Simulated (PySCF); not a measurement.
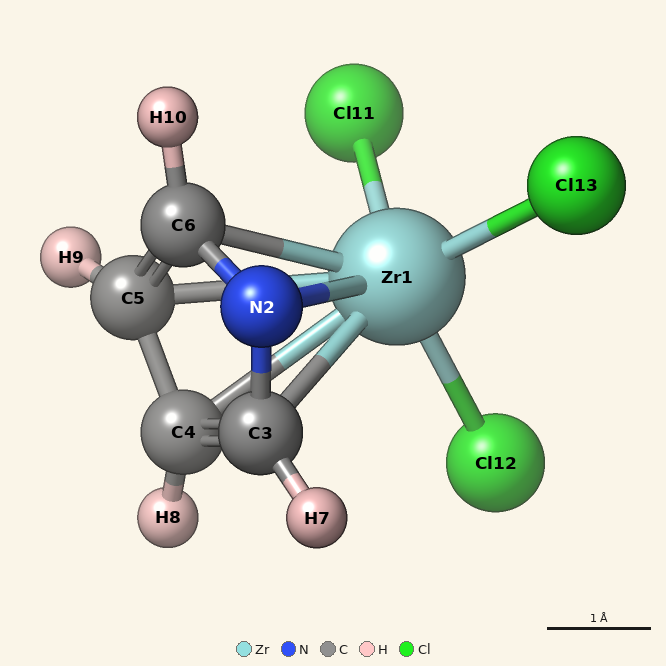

Orthographic view. Distant atoms are faded towards the background colour. Charge 0, singlet. The geometry was computed by an optimisation with PBE0-D3(BJ)/def2-SVP. No frequency run is at hand to confirm it as a minimum.

Write a Z-matrix (Å, degrees) in the order of the atom numbers, with these reference atoms: 2 to 1; 3 to 2, 1; 4 to 3, 2, 1; 5 to 4, 3, 2; 6 to 2, 3, 4; 7 to 3, 2, 6; 8 to 4, 3, 7; 9 to 5, 6, 2; 10 to 6, 2, 3; 11 to 1, 2, 3; 12 to 1, 11, 9; 13 to 1, 12, 8.

```
Zr 
N    1   2.374
C    2   1.363   1    76.5
C    3   1.411   2   111.1   1   -69.9
C    4   1.412   3   105.8   2    -0.9
C    2   1.364   3   106.2   4     1.2
H    3   1.091   2   120.9   6   179.7
H    4   1.089   3   127.0   7    -0.7
H    5   1.089   6   126.8   2  -177.7
H    6   1.091   2   120.9   3  -179.7
Cl   1   2.349   2   124.6   3   123.8
Cl   1   2.348  11   105.1   9   105.2
Cl   1   2.336  12   104.1   8   149.4
```

Timing: the PBE0-D3(BJ)/def2-SVP geometry optimisation behind this (13 atoms in its input) needed 12 min of wall time on one thread of Intel Xeon at 2.5 GHz, with a peak memory of 0.79 GiB. The host was shared, so the time is rough.
